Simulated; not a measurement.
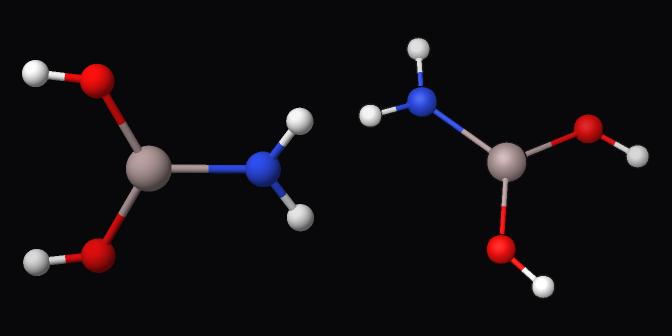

Two views of one molecule. Colours: aluminium light grey, oxygen red, nitrogen blue, hydrogen white.

The computed structure is the end point of a PBE0-D4/def2-TZVP optimisation.

What does the picture show?

It has 8 atoms: 1 aluminium, 4 hydrogen, 1 nitrogen and 2 oxygen (AlH4NO2). All atoms lie on one plane. Coordination: 1 Al trigonal planar; 2 O bent; 1 N trigonal planar.

The parts below concern this one geometry. Atoms keep their numbers from picture to picture.

### Geometry

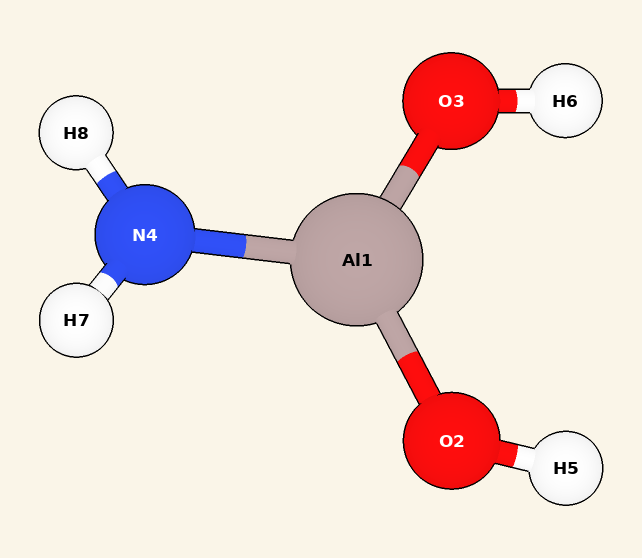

What are the angles O2–Al1–O3, O2–Al1–N4, Al1–O2–H5, Al1–N4–H7, H7–N4–H8?

```
    angle  degrees
O2–Al1–O3    124.7
O2–Al1–N4    117.6
Al1–O2–H5    125.1
Al1–N4–H7    124.5
 H7–N4–H8    111.0
```

### Vibrations

Harmonic vibrations computed with RKS PBE0-D4/def2-TZVP at a stationary point of the same level.

Question: How many vibrational modes are there, and where do they lie?

Answer: 18 modes: 181, 200, 236, 280, 290, 339, 368, 565, 625, 675, 708, 922, 927, 1562, 3630, 3722, 3987, 3989 cm⁻¹.

### Dipole moment

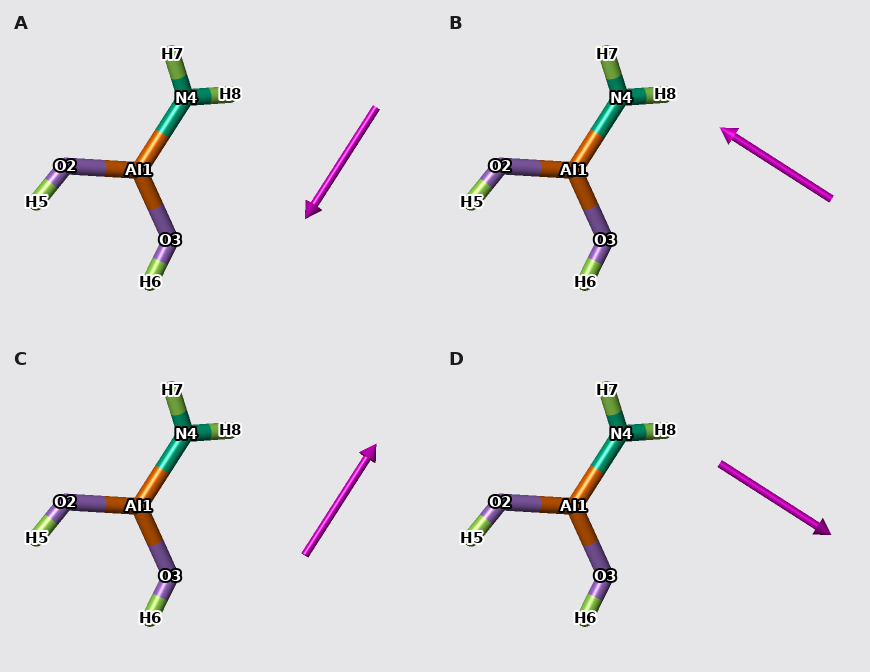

The same molecule four times, each with an arrow. Level of theory: RKS PBE0-D4/def2-TZVP.

Question: Which arrow points along the dipole moment, from the negative to the positive end?

Answer: A. The dipole moment is 1.25 D; it points from the side of H7, H8 to the side of H5, H6 (the outermost atoms at the two ends).

### Charges

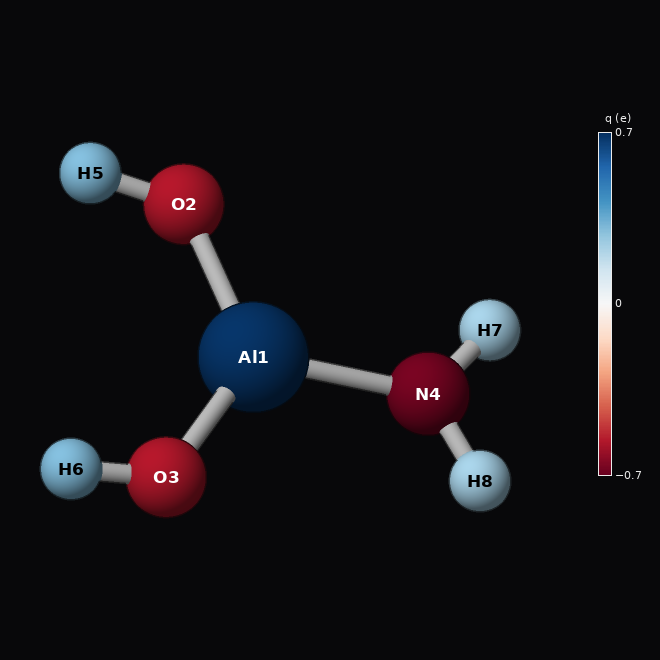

Atoms are coloured by their Mulliken charges. Properties computed with RKS PBE0-D4/def2-TZVP.

List the Mulliken charges.

| atom | value (e) |
| --- | --- |
| Al1 | 0.68 |
| O2 | −0.56 |
| O3 | −0.56 |
| N4 | −0.67 |
| H5 | 0.31 |
| H6 | 0.31 |
| H7 | 0.24 |
| H8 | 0.24 |

Mulliken values depend strongly on the basis set and can even reverse the polarity of a bond.

Wall times with 8 atoms in the input: PBE0-D4/def2-TZVP relaxation, 20 s; PBE0-D4/def2-TZVP vibrational analysis, 46 s. They ran on one NVIDIA H100 GPU, with 4 threads of AMD EPYC 7R13. Launch command: `dft run in.yaml --threads 4 --pin off --events-out ev --progress --plain --max-ram 46080MiB --backend cuda --devices 0, --max-vram 37GiB`. This isn't a like-for-like benchmark. The hosts and some GPUs were shared, and the program was a development build.
